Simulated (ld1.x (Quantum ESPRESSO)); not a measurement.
**Lu: generating and testing a TM potential**

Task: generate the file, and judge it by its errors in other configurations, its logarithmic derivatives, its ghosts and its cutoff.

Program: ld1.x (Quantum ESPRESSO) 7.5. Reference atom: PBEsol, scalar-relativistic, spherical and spin-unpolarised. All values are calculated.

### 1 The atom and the settings

Typed settings, in words:

| Property | Result |
| --- | --- |
| element | lutetium (Lu, Z = 71) |
| type | norm-conserving Troullier–Martins (Kleinman–Bylander form) |
| frozen core | [Xe] |
| valence charge | 17 |
| reference configuration | 4f14 5d1 6s1.5 6p0.5 |
| partial waves | 6s (bound): rc 2.15 bohr; 6p (bound): rc 3.25 bohr; 4f (bound): rc 1.10 bohr; 5d (bound): rc 2.25 bohr |
| local potential | the d channel |
| core correction | Bessel-smoothed model core inside 1.05 bohr |

The nodes and maxima of the atom's own shells, from an earlier all-electron run, set the scale for the radii.

All-electron outer shells of the reference configuration (PBEsol, scalar-relativistic, ld1.x):

| shell | level (eV) | outermost node (bohr) | outermost maximum (bohr) |
| --- | --- | --- | --- |
| 5s | -61.84 | 0.57 | 1.04 |
| 5p | -32.43 | 0.61 | 1.19 |
| 4f | -10.40 | – | 0.47 |
| 6s | -5.12 | 1.41 | 3.04 |
| 5d | -2.33 | 0.68 | 1.82 |
| 6p | -1.67 | 1.73 | 4.21 |

### 2 Generation

File Lu.in:

```
 &input
   title='Lu', zed=71., rel=1, dft='PBESOL', iswitch=3,
   config='[Xe] 4f14 5d1 6s1.5 6p0.5',
   nld=4, rlderiv=3.55, eminld=-3.0, emaxld=5.0, deld=0.02
 /
 &inputp
   pseudotype=2, tm=.true., lloc=2,
   nlcc=.true., new_core_ps=.true., rcore=1.05,
   file_pseudopw='Lu.UPF', file_wfcaegen='ae.wfc', file_wfcncgen='nc.wfc', file_beta='beta', file_chi='chi'
 /
4
6S  1  0   1.50   0.00  2.15  2.15  0.0
6P  2  1   0.50   0.00  3.25  3.25  0.0
4F  4  3  14.00   0.00  1.10  1.10  0.0
5D  3  2   1.00   0.00  2.25  2.25  0.0
 &test
   configts(1)='4f14 5d1 6s1.5 6p0.5'
 /
```

On the command line:

```
ld1.x < Lu.in > Lu.out
```

Output in Lu.out (without the banner and most projector matrices):

```text
     Program LD1 v.7.5
     --------------------------- All-electron run ----------------------------

     Lu
     scalar relativistic calculation

     atomic number is 71.00
     dft =PBESOL   lsd =0 sic =0 latt =0  beta=0.20 tr2=1.0E-14
     Exchange-correlation= PBESOL
                           (   1   4  10   8   0   0   0)
     mesh =1271 r(mesh) = 100.71756 a.u. xmin = -7.00 dx = 0.01250
     1 Ry =  13.60569312 eV, c = 137.03599908

     n l     nl                  e(Ry)          e(Ha)          e(eV)
     1 0     1S 1( 2.00)     -4646.8114     -2323.4057    -63223.0900
     2 0     2S 1( 2.00)      -791.0633      -395.5316    -10762.9643
     2 1     2P 1( 6.00)      -695.9718      -347.9859     -9469.1790
     3 0     3S 1( 2.00)      -179.2978       -89.6489     -2439.4713
     3 1     3P 1( 6.00)      -150.7683       -75.3841     -2051.3069
     4 0     4S 1( 2.00)       -35.7149       -17.8574      -485.9258
     4 1     4P 1( 6.00)       -26.3536       -13.1768      -358.5586
     3 2     3D 1(10.00)      -116.5180       -58.2590     -1585.3083
     5 0     5S 1( 2.00)        -4.5452        -2.2726       -61.8412
     5 1     5P 1( 6.00)        -2.3835        -1.1918       -32.4294
     4 2     4D 1(10.00)       -14.1492        -7.0746      -192.5098
     4 3     4F 1(14.00)        -0.7643        -0.3822       -10.3991
     5 2     5D 1( 1.00)        -0.1715        -0.0857        -2.3330
     6 0     6S 1( 1.50)        -0.3762        -0.1881        -5.1178
     6 1     6P 1( 0.50)        -0.1226        -0.0613        -1.6676

     final scf error:  2.6E-15 reached in  38 iterations

     Etot =  -29117.644725 Ry,  -14558.822362 Ha, -396165.738588 eV

     Ekin =   31818.464481 Ry,   15909.232240 Ha,  432912.263373 eV
     Encl =  -71763.905826 Ry,  -35881.952913 Ha, -976397.679974 eV
     Eh   =   11419.097976 Ry,    5709.548988 Ha,  155364.742797 eV
     Exc  =    -591.301355 Ry,    -295.650678 Ha,   -8045.064785 eV

     normalization and overlap integrals

     s(1S/1S) =  1.000000  <r> =   0.0193  <r2> =    0.0005  r(max) =   0.0121
     s(2S/2S) =  1.000000  <r> =   0.0818  <r2> =    0.0079  r(max) =   0.0689
     s(2P/2P) =  1.000000  <r> =   0.0729  <r2> =    0.0065  r(max) =   0.0564
     s(3S/3S) =  1.000000  <r> =   0.2127  <r2> =    0.0517  r(max) =   0.1969
     s(3P/3P) =  1.000000  <r> =   0.2124  <r2> =    0.0523  r(max) =   0.1920
     s(4S/4S) =  1.000000  <r> =   0.4780  <r2> =    0.2581  r(max) =   0.4437
     s(4P/4P) =  1.000000  <r> =   0.5080  <r2> =    0.2937  r(max) =   0.4664
     s(3D/3D) =  1.000000  <r> =   0.1925  <r2> =    0.0435  r(max) =   0.1572
     s(5S/5S) =  1.000000  <r> =   1.1709  <r2> =    1.5447  r(max) =   1.0380
     s(5P/5P) =  1.000000  <r> =   1.3936  <r2> =    2.2144  r(max) =   1.1910
     s(4D/4D) =  1.000000  <r> =   0.5477  <r2> =    0.3483  r(max) =   0.4782
     s(4F/4F) =  1.000000  <r> =   0.7243  <r2> =    0.6999  r(max) =   0.4664
     s(5D/5D) =  1.000000  <r> =   2.8067  <r2> =   10.0003  r(max) =   1.8218
     s(6S/6S) =  1.000000  <r> =   3.5949  <r2> =   14.7259  r(max) =   3.0414
     s(6P/6P) =  1.000000  <r> =   5.1958  <r2> =   31.2956  r(max) =   4.2094

     ------------------------ End of All-electron run ------------------------

     --------------------- Generating NC pseudopotential ---------------------

      Generating local pot.: lloc=2, matching radius rcloc =   2.2500

      Computing core charge for nlcc:

       r > 1.05 : true rho core
      Core charge pseudized with two Bessel functions
      Integrated core pseudo-charge :  14.24

      Wfc   6S  rcut= 2.143  Using Troullier-Martins method

      Wfc   6P  rcut= 3.278  Using Troullier-Martins method

      Wfc   4F  rcut= 1.091  Using Troullier-Martins method

     ------------------- End of pseudopotential generation -------------------

     [... the all-electron block is printed once more ...]


     Computing logarithmic derivative in   3.55583
     Computing logarithmic derivative in   3.55583
     Computing the partial wave expansion
     R is outside the sphere for l=    0 j= 0.00
     R is outside the sphere for l=    1 j= 0.00
       no projector for channel:   2
     R is outside the sphere for l=    3 j= 0.00

     ---------------------- Testing the pseudopotential ----------------------

     Lu
     scalar relativistic calculation

     atomic number is 71.00   valence charge is 17.00
     dft =PBESOL   lsd =0 sic =0 latt =0  beta=0.20 tr2=1.0E-14
     mesh =1271 r(mesh) = 100.71756 xmin = -7.00 dx = 0.01250

     n l     nl             e AE (Ry)        e PS (Ry)    De AE-PS (Ry)
     4 3     4F   1(14.00)       -0.76432       -0.76431       -0.00001
     3 2     5D   1( 1.00)       -0.17147       -0.17147       -0.00000
     1 0     6S   1( 1.50)       -0.37615       -0.37615       -0.00000
     2 1     6P   1( 0.50)       -0.12257       -0.12257       -0.00000

     eps = 5.3E-15  iter =  7

     Etot =  -29117.644725 Ry,  -14558.822362 Ha, -396165.738588 eV
     Etotps =  -300.975238 Ry,    -150.487619 Ha,   -4094.976724 eV

     Ekin =     591.820843 Ry,     295.910421 Ha,    8052.132769 eV
     Encl =    -613.285154 Ry,    -306.642577 Ha,   -8344.169608 eV
     Ehrt =     272.595190 Ry,     136.297595 Ha,    3708.846507 eV
     Ecxc =     -67.665898 Ry,     -33.832949 Ha,    -920.641447 eV
     (Ecc =     -22.881277 Ry,     -11.440639 Ha,    -311.315640 eV)
     Epseu=    -484.440218 Ry,    -242.220109 Ha,   -6591.144945 eV

     ---------------------- End of pseudopotential test ----------------------
```

It took 1.9 s on 1 thread of Neoverse-V2, shared host. This counts the later configuration tests of the new file too.

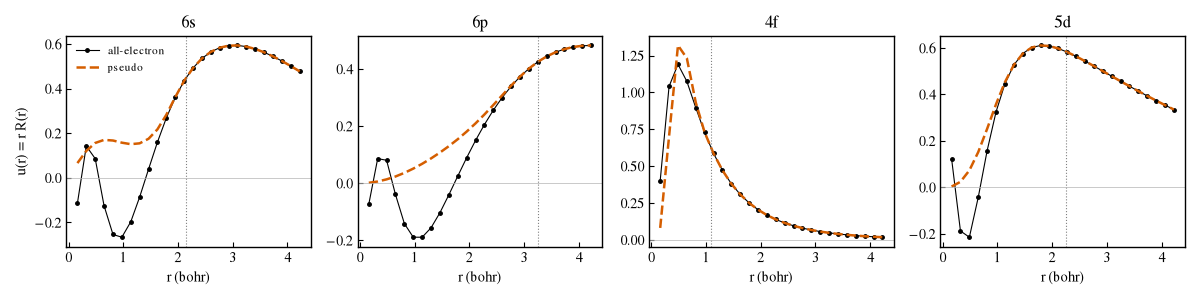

All-electron and pseudo partial waves (6s, 6p, 4f, 5d), with the matching radii dotted. The curves join 26 sampled radii, too few to resolve the innermost nodes.

[end of part 1 of 2]
